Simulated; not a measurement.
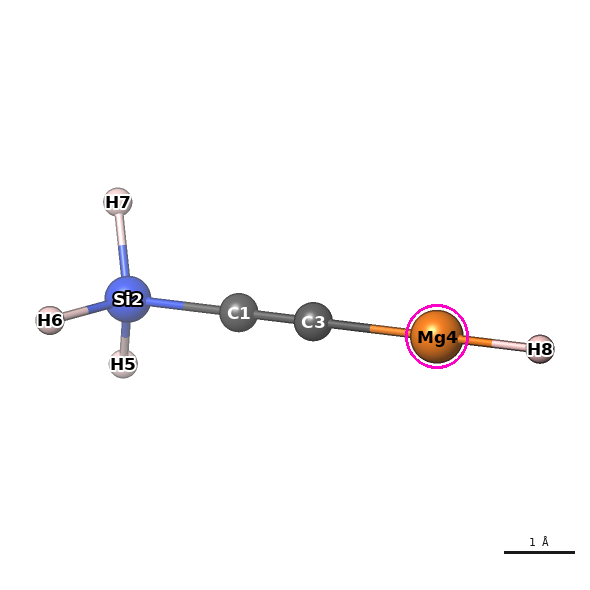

Orthographic view. Atoms fade into the background with distance from the viewer. The geometry was computed by an optimisation with PBE0-D4/def2-TZVP. No frequency run is at hand to confirm it as a minimum.

Which atoms are bonded to the circled atom?

Answer. The circled atom is Mg4; it is bonded to C3, H8.

What is the shortest path along bonds from the circled atom to H5?

Answer. Mg4–C3–C1–Si2–H5, 4 bonds; through space the two are 5.75 Å apart.

Which atom is farthest from the viewer?

Answer. H5, 2.1 Å behind the mean position.

Which atom is nearest the viewer?

Answer. H8, 2.3 Å in front of the mean position.

Time and hardware: the PBE0-D4/def2-TZVP run behind this (8 atoms in its input) took 25 s (wall time) on 2 threads of Intel Xeon Platinum 8175M. The host was shared, so the time is rough. The program was a development build.
